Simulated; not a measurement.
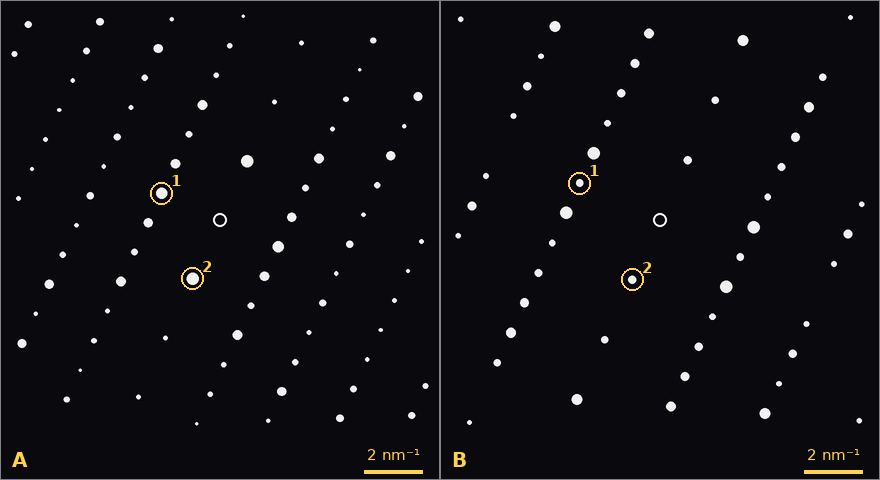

Kinematic electron diffraction patterns (200 kV, B = 0.5 Å², same scale) along [001] of the run's own cell, for the start and the end of one relaxation of W3O4 with the program, DFT, PAW plane waves, r2scan. k mesh 6×2×4. The start is a generated model structure, and the relaxation ends in the nearest stationary point of its symmetry, not necessarily the ground state. Spot 1 is -1 0 0 and spot 2 is 0 -2 0 in both.

Start structure:

```yaml
crystal:
  lattice:
    - [3.39528, 0.00000, 0.00000]
    - [0.00000, 8.73595, 0.00000]
    - [-1.49681, 0.00000, 5.17396]
  atoms:
    - { symbol: O, position: [0.96340, 0.18810, 0.17560] }
    - { symbol: O, position: [0.03660, 0.68810, 0.32440] }
    - { symbol: O, position: [0.03660, 0.81190, 0.82440] }
    - { symbol: O, position: [0.96340, 0.31190, 0.67560] }
    - { symbol: W, position: [0.71510, 0.35800, 0.95190] }
    - { symbol: W, position: [0.28490, 0.85800, 0.54810] }
    - { symbol: W, position: [0.28490, 0.64200, 0.04810] }
    - { symbol: W, position: [0.71510, 0.14200, 0.45190] }
    - { symbol: O, position: [0.51210, 0.45010, 0.22640] }
    - { symbol: O, position: [0.48790, 0.95010, 0.27360] }
    - { symbol: O, position: [0.48790, 0.54990, 0.77360] }
    - { symbol: O, position: [0.51210, 0.04990, 0.72640] }
    - { symbol: W, position: [0.00000, 0.00000, 0.00000] }
    - { symbol: W, position: [0.00000, 0.50000, 0.50000] }
```

Which pattern belongs to the start structure, and which to the relaxed one?

B is the start: its cell gives d(1) = 3.262 Å, d(2) = 4.368 Å and an angle of 90.0°. A is the relaxed structure, with d(1) = 4.499 Å (+37.9 %), d(2) = 4.436 Å (+1.6 %) and 90.0°.

Name reflections whose intensity changes strongly on relaxation.

2 -2 0 goes from 25 to 0.87 % of the strongest spot; 1 -5 0 goes from 42 to 2.7 % of the strongest spot; 1 -4 0 goes from 27 to 1.6 % of the strongest spot.

What did the relaxation do to the structure and the energy?

The volume changed by +27.6 % to 13.99 Å³ an atom; with the mean shift removed, the atoms moved by up to 0.60 Å relative to the cell; the space group stayed P2_1/c (No. 14); the free energy fell by 1100 meV an atom. Relaxed cell: a = 4.636 Å, b = 8.872 Å, c = 4.906 Å, α = 90.00°, β = 103.98°, γ = 90.00°.

Timing: the run behind this (14 atoms in its input) needed 17 min of wall time on 2 threads of Arm Neoverse V1, with a peak memory of 1.3 GiB. Command: `dft run input.yaml --threads 2 --pin off --max-ram 3584MiB --backend cpu --events-out ev --progress --plain --runs-dir out`. The host was shared with other jobs. The program was a development build.
